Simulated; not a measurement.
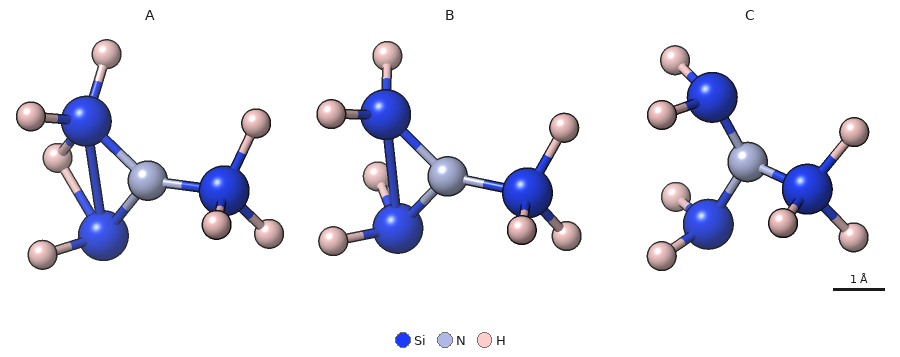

3 geometries from one relaxation of Si3NH7 (coarse preliminary run), in shuffled order. A ball-and-stick model, seen at a tilt.

The start comes from a force field.

All numbers below come from RKS PBE-D4/def2-SVP. (force threshold 0.03 eV/Å; at most 200 steps)

Order the frames from highest to lowest energy.

Answer. C, B, A. They are steps 0, 7, 16, at +2.628 eV, +0.510 eV relative to the last. The largest move after the best rigid fit is that of an H atom, 1.14 Å. By element the largest moves are H 1.14 Å, Si 0.84 Å, N 0.47 Å. Among the contacts that change: H–Si 3.317 → 1.632 Å, Si–Si 2.694 → 3.283 Å, Si–Si 2.662 → 3.236 Å, Si–Si 2.850 → 2.534 Å. New bonds form: H–Si (3.32 → 1.63 Å). Among the angles between lasting bonds that change: Si–N–Si 124.6° → 90.1°, H–Si–H 112.6° → 85.0°, Si–N–Si 112.1° → 138.8°. After 15 accepted moves (16 points after the start) the energy has fallen by 2.628 eV. Largest force component: 6.4 eV/Å at the start, 0.028 eV/Å at the end. The line search rejected the trial step at point 13 of the run, counted from 0. Cost: 21 s on 4 threads of Arm Neoverse V1, with other jobs on the host.
